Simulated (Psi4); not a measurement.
**Excited-state calculation, with input and output: SiH**

SiH, multiplicity 2, computed with TDDFT (B3LYP)/pcSseg-1, UKS, DKH2 (Psi4 1.11).

The geometry comes from this level: GFN2-xTB.

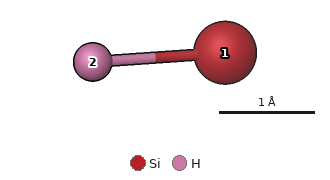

The input geometry (ball-and-stick view, seen at a tilt; atoms are numbered from 1 in the order of the input).

### Input (input.inp)
```
memory 1600 MB

molecule m {
  0 2
  Si
  H 1 1.51656
  symmetry c1
  no_reorient
  no_com
}

set {
  basis pcSseg-1
  reference uks
  scf_type direct
  tdscf_states 4
  tdscf_tda false
  relativistic dkh
  dkh_order 2
}

energy_value, wavefunction = energy('td-b3lyp', return_wfn=True)
```

Hardware: 1 thread of Intel Xeon @ 2.50GHz (Skylake/Cascade Lake), 128 GiB of memory available, shared host.

Launched with:
```bash
psi4 -i input.inp -o input.out -n 1
```

### Log
```
Psi4 1.11 release

Relativistic analytic gradients are not implemented yet, re-routing to finite differences.

   => Loading Basis Set <=

    Name: PCSSEG-1
    Role: ORBITAL
    Keyword: BASIS

         ---------------------------------------------------------
                                   SCF
                              UKS Reference
                        1 Threads,   1525 MiB Core
         ---------------------------------------------------------

  ==> Geometry <==

    Molecular point group: c1
    Full point group: C_inf_v

    Geometry (in Angstrom), charge = 0, multiplicity = 2:

       Center              X                  Y                   Z               Mass
    ------------   -----------------  -----------------  -----------------  -----------------
         SI           0.000000000000     0.000000000000    -0.052732110791    27.976926534650
         H            0.000000000000     0.000000000000     1.463827889209     1.007825032230

  Running in c1 symmetry.

  Rotational constants: A = ************  B =      7.53463  C =      7.53463 [cm^-1]
  Rotational constants: A = ************  B = 225882.42627  C = 225882.42627 [MHz]
  Nuclear repulsion =    4.885056278274516

  Charge       = 0
  Multiplicity = 2
  Electrons    = 15
  Nalpha       = 8
  Nbeta        = 7

  ==> Algorithm <==

  SCF Algorithm Type is DIRECT.
  DIIS enabled.
  MOM disabled.
  Fractional occupation disabled.
  Guess Type is SAD.
  Energy threshold   = 1.00e-06
  Density threshold  = 1.00e-06
  Integral threshold = 1.00e-12

  ==> Primary Basis <==

  Basis Set: PCSSEG-1
    Blend: PCSSEG-1
    Number of shells: 13
    Number of basis functions: 29
    Number of Cartesian functions: 30
    Spherical Harmonics?: true
    Max angular momentum: 2

  ==> DFT Potential <==

   => LibXC <=

    Version 7.1.2

   => Composite Functional: B3LYP <=

    B3LYP Hyb-GGA Exchange-Correlation Functional

    Deriv               =              1
    GGA                 =           TRUE
    Meta                =          FALSE

    Exchange Hybrid     =           TRUE
    MP2 Hybrid          =          FALSE

   => Exchange Functionals <=

    0.0800   Slater exchange
    0.7200         Becke 88

   => Exact (HF) Exchange <=

    0.2000               HF

   => Correlation Functionals <=

    0.1900   Vosko, Wilk & Nusair (VWN5_RPA)
    0.8100   Lee, Yang & Parr

   => LibXC Density Thresholds  <==

    XC_HYB_GGA_XC_B3LYP:  1.00E-15

   => Molecular Quadrature <=

    Radial Scheme          =       TREUTLER
    Pruning Scheme         =           NONE
    Nuclear Scheme         =       TREUTLER

    Blocking Scheme        =         OCTREE
    BS radius alpha        =              1
    Pruning alpha          =              1
    Radial Points          =             75
    Spherical Points       =            302
    Total Points           =          42935
    Total Blocks           =            389
    Max Points             =            255
    Max Functions          =             29
    Weights Tolerance      =       1.00E-15

   => Loading Basis Set <=

    Name: (PCSSEG-1 AUX)
    Role: JKFIT
    Keyword: DF_BASIS_SCF

   => Loading Basis Set <=

    Name: (PCSSEG-1 AUX)
    Role: DECON
    Keyword: BASIS_RELATIVISTIC

  Starting with a DF guess...

  ==> Integral Setup <==

  DFHelper Memory: AOs need 0.001 GiB; user supplied 1.086 GiB.
  SCF_SUBTYPE=INCORE selected. In-core MEM_DF algorithm will be used.
  Using in-core AOs.

  ==> MemDFJK: Density-Fitted J/K Matrices <==

    J tasked:                   Yes
    K tasked:                   Yes
    wK tasked:                   No
    Memory [MiB]:              1111
    Algorithm:                 Core
    Schwarz Cutoff:           1E-12
    Mask sparsity (%):       0.0000
    Fitting Condition:        1E-10

   => Auxiliary Basis Set <=

  Basis Set: (PCSSEG-1 AUX)
    Blend: DEF2-UNIVERSAL-JKFIT
    Number of shells: 44
    Number of basis functions: 146
    Number of Cartesian functions: 175
    Spherical Harmonics?: true
    Max angular momentum: 4

  Cached 100.0% of DFT collocation blocks in 0.032 [GiB].

    Computing 2-order Douglas-Kroll-Hess integrals.
    Adding Douglas-Kroll-Hess corrections to the potential integrals.
  Minimum eigenvalue in the overlap matrix is 4.2498135855E-02.
  Reciprocal condition number of the overlap matrix is 1.3316629606E-02.
    Using symmetric orthogonalization.

  ==> Pre-Iterations <==

  SCF Guess: Superposition of Atomic Densities via on-the-fly atomic UHF (no occupation information).

   -------------------------
    Irrep   Nso     Nmo
   -------------------------
     A         29      29
   -------------------------
    Total      29      29
   -------------------------

  ==> Iterations <==

                           Total Energy        Delta E     RMS |[F,P]|

   @DF-UKS iter SAD:  -290.15100637506038   -2.90151e+02   0.00000e+00
   @DF-UKS iter   1:  -290.51004633336163   -3.59040e-01   1.01315e-02 DIIS/ADIIS
   @DF-UKS iter   2:  -290.52880870482392   -1.87624e-02   5.33989e-03 DIIS/ADIIS
   @DF-UKS iter   3:  -290.53401186596494   -5.20316e-03   2.38211e-04 DIIS/ADIIS
   @DF-UKS iter   4:  -290.53403023278628   -1.83668e-05   4.77204e-05 DIIS
   @DF-UKS iter   5:  -290.53403221317683   -1.98039e-06   1.71183e-05 DIIS
   @DF-UKS iter   6:  -290.53403246487983   -2.51703e-07   1.66981e-06 DIIS
   @DF-UKS iter   7:  -290.53403246991104   -5.03121e-09   3.03515e-07 DIIS

  DF guess converged.

  ==> DirectJK: Integral-Direct J/K Matrices <==

    J tasked:                  Yes
    K tasked:                  Yes
    wK tasked:                  No
    Integrals threads:           1
    Screening Type:           CSAM
    Screening Cutoff:        1E-12
    Incremental Fock:           No

   @UKS iter   8:  -290.53399939895814   -2.90534e+02   2.26152e-06 DIIS
   @UKS iter   9:  -290.53399940105669   -2.09855e-09   1.75649e-07 DIIS
  Energy and wave function converged.

  ==> Post-Iterations <==

   Electrons on quadrature grid:
      Nalpha   =    7.9999999957 ; deviation = -4.304e-09
      Nbeta    =    6.9999999973 ; deviation = -2.694e-09
      Ntotal   =   14.9999999930 ; deviation = -6.998e-09

   @Spin Contamination Metric:   2.718183392E-03
   @S^2 Expected:                7.500000000E-01
   @S^2 Observed:                7.527181834E-01
   @S   Expected:                5.000000000E-01
   @S   Observed:                5.000000000E-01

    Orbital Energies [Eh]
    ---------------------

    Alpha Occupied:

       1A    -66.303088     2A     -5.330041     3A     -3.670979
       4A     -3.667506     5A     -3.660975     6A     -0.492893
       7A     -0.282087     8A     -0.191097

    Alpha Virtual:

       9A     -0.126151    10A      0.045468    11A      0.162288
      12A      0.251837    13A      0.275126    14A      0.283820
      15A      0.480213    16A      0.557389    17A      0.562604
      18A      0.564729    19A      0.567502    20A      0.831228
      21A      1.939475    22A      1.941625    23A      2.445233
      24A      2.724626    25A      2.729947    26A      2.867808
      27A     14.719519    28A     14.723831    29A     14.787501

    Beta Occupied:

       1A    -66.299570     2A     -5.326500     3A     -3.669057
       4A     -3.658966     5A     -3.655425     6A     -0.469161
       7A     -0.270130

    Beta Virtual:

       8A     -0.116217     9A     -0.085516    10A      0.054782
      11A      0.173244    12A      0.255226    13A      0.288087
      14A      0.311579    15A      0.485678    16A      0.567844
      17A      0.596514    18A      0.606592    19A      0.607290
      20A      0.841237    21A      1.937659    22A      1.944298
      23A      2.445704    24A      2.727984    25A      2.754307
      26A      2.873147    27A     14.721109    28A     14.736344
      29A     14.789409

    Final Occupation by Irrep:
              A
    DOCC [     7 ]
    SOCC [     1 ]
    NA   [     8 ]
    NB   [     7 ]

  @UKS Final Energy:  -290.53399940105669

   => Energetics <=

    Nuclear Repulsion Energy =              4.8850562782745159
    One-Electron Energy =                -411.7002115744627986
    Two-Electron Energy =                 133.3807686936888501
    DFT Exchange-Correlation Energy =     -17.0996127985572883
    Empirical Dispersion Energy =           0.0000000000000000
    VV10 Nonlocal Energy =                  0.0000000000000000
    Total Energy =                       -290.5339994010567466

  UHF NO Occupations:
  HONO-2 :    6  A 1.9999490
  HONO-1 :    7  A 1.9986917
  HONO-0 :    8  A 1.0000000
  LUNO+0 :    9  A 0.0013083
  LUNO+1 :   10  A 0.0000510
  LUNO+2 :   11  A 0.0000006
  LUNO+3 :   12  A 0.0000000

Computation Completed

Properties will be evaluated at   0.000000,   0.000000,   0.000000 [a0]

Properties computed using the SCF density matrix

 Multipole Moments:

 ------------------------------------------------------------------------------------
     Multipole            Electronic (a.u.)      Nuclear  (a.u.)        Total (a.u.)
 ------------------------------------------------------------------------------------

 L = 1.  Multiply by 2.5417464519 to convert [e a0] to [Debye]
 Dipole X            :          0.0000000            0.0000000            0.0000000
 Dipole Y            :          0.0000000            0.0000000            0.0000000
 Dipole Z            :         -1.2875216            1.3711443            0.0836227
 Magnitude           :                                                    0.0836227

 ------------------------------------------------------------------------------------

	total time  =          3 seconds =       0.05 minutes

******************************************************************************************
**********                               WARNING                                **********
**********       The names of excited state variables changed between 1.5       **********
**********     and 1.6. For a quick solution, remove the symmetry specifier     **********
**********   from the variable name. For full details, see 'Notes on Psivars'   **********
**********                        in the documentation.                         **********
******************************************************************************************

         ---------------------------------------------------------
                         TDSCF excitation energies
         ---------------------------------------------------------

  ==> Options <==

     Residual threshold  : 1.0000e-04
     Initial guess       : denominators
     Reference           : UHF
     Solver type         : RPA (Hamiltonian)

  ==> Requested Excitations <==

      4 singlet states with A symmetry

  ==> Seeking the lowest 4 singlet states with A symmetry

                        Generalized Hamiltonian Solver

  ==> Options <==

    Max number of iterations        = 60
    Eigenvector tolerance           = 1.0000e-04
    Max number of expansion vectors = 800

  => Iterations <=
                              Max[D[value]]     Max[|R|]   # vectors
  HamiltonianSolver iter   1:   1.33696e-01  1.05610e-01     16
  HamiltonianSolver iter   2:   5.35455e-03  2.19410e-02     24
  HamiltonianSolver iter   3:   2.23145e-04  2.32372e-03     32
  HamiltonianSolver iter   4:   9.26160e-07  1.69534e-04     40
  HamiltonianSolver iter   5:   3.50580e-09  5.61372e-05     44      Converged

******************************************************************************************
**********                               WARNING                                **********
**********  Length-gauge rotatory strengths are **NOT** gauge-origin invariant  **********
******************************************************************************************

                                    Excitation Energy         Total Energy        Oscillator Strength             Rotatory Strength
     #   Sym: GS->ES (Trans)        au              eV              au          au (length)    au (velocity)    au (length)    au (velocity)
    ---- -------------------- --------------- --------------- --------------- --------------- --------------- --------------- ---------------
     1        A->A (1 A)       0.00005         0.00127        -290.53395       0.0000          0.0000          0.0000          0.0000
     2        A->A (1 A)       0.06838         1.86064        -290.46562       0.0001          0.0013         -0.0000         -0.0000
     3        A->A (1 A)       0.11779         3.20530        -290.41621       0.0263          0.0492          0.0000          0.0000
     4        A->A (1 A)       0.12917         3.51493        -290.40483       0.0250          0.0353          0.0000          0.0000

Contributing excitations and de-excitations
Only contributions with abs(coeff) > 1.00e-01 will be printed:

Excited State    1 (1 A):   0.00005 au   972843.69 nm f = 0.0000
Alpha orbitals:
  Sums of squares: Xssq =  3.125356e+01; Yssq =  3.025358e+01; Xssq - Yssq =  9.999831e-01
      6a (a) ->  17a (a)   -0.101732 ( 1.035%)
      8a (a) ->   9a (a)   -5.585339 (3119.601%)
      8a (a) ->  14a (a)   -0.206245 ( 4.254%)
      6a (a) <-  17a (a)   -0.101712 ( 1.035%)
      8a (a) <-   9a (a)   -5.495196 (3019.718%)
      8a (a) <-  14a (a)   -0.203458 ( 4.140%)
Beta orbitals:
  Sums of squares: Xssq =  8.110608e-02; Yssq =  8.108917e-02; Xssq - Yssq =  1.690665e-05
      6a (b) ->  18a (b)    0.210855 ( 4.446%)
      7a (b) ->  18a (b)    0.190980 ( 3.647%)
      6a (b) <-  18a (b)    0.210836 ( 4.445%)
      7a (b) <-  18a (b)    0.190957 ( 3.646%)

Excited State    2 (1 A):   0.06838 au   666.35 nm f = 0.0001
Alpha orbitals:
  Sums of squares: Xssq =  4.847100e-01; Yssq =  1.904135e-02; Xssq - Yssq =  4.656686e-01
      7a (a) ->   9a (a)   -0.690191 (47.636%)
      7a (a) <-   9a (a)   -0.124103 ( 1.540%)
Beta orbitals:
  Sums of squares: Xssq =  5.533531e-01; Yssq =  1.902170e-02; Xssq - Yssq =  5.343314e-01
      7a (b) ->   8a (b)    0.739135 (54.632%)
      7a (b) <-   8a (b)    0.127107 ( 1.616%)

Excited State    3 (1 A):   0.11779 au   386.81 nm f = 0.0263
Alpha orbitals:
  Sums of squares: Xssq =  5.428455e-01; Yssq =  6.284853e-03; Xssq - Yssq =  5.365606e-01
      7a (a) ->   9a (a)   -0.731638 (53.529%)
Beta orbitals:
  Sums of squares: Xssq =  4.689789e-01; Yssq =  5.539533e-03; Xssq - Yssq =  4.634394e-01
      7a (b) ->   8a (b)   -0.681272 (46.413%)

Excited State    4 (1 A):   0.12917 au   352.74 nm f = 0.0250
Alpha orbitals:
  Sums of squares: Xssq =  7.115566e-03; Yssq =  1.987968e-03; Xssq - Yssq =  5.127598e-03
Beta orbitals:
  Sums of squares: Xssq =  9.950656e-01; Yssq =  1.932065e-04; Xssq - Yssq =  9.948724e-01
      7a (b) ->   9a (b)    0.996659 (99.333%)

******************************************************************************************
**********                               WARNING                                **********
**********       The names of excited state variables changed between 1.5       **********
**********     and 1.6. For a quick solution, remove the symmetry specifier     **********
**********   from the variable name. For full details, see 'Notes on Psivars'   **********
**********                        in the documentation.                         **********
******************************************************************************************

    Psi4 run time: 0:00:08.74
```

### Key numbers

| quantity | value |
| --- | --- |
| outcome | converged |
| total energy | −290.533999 hartree |
| basis functions | 29 |
| ⟨S²⟩ | 0.753 |
| dipole moment | 0.21 D |
| wall time | 11 s |
| peak memory | 0.24 GiB |
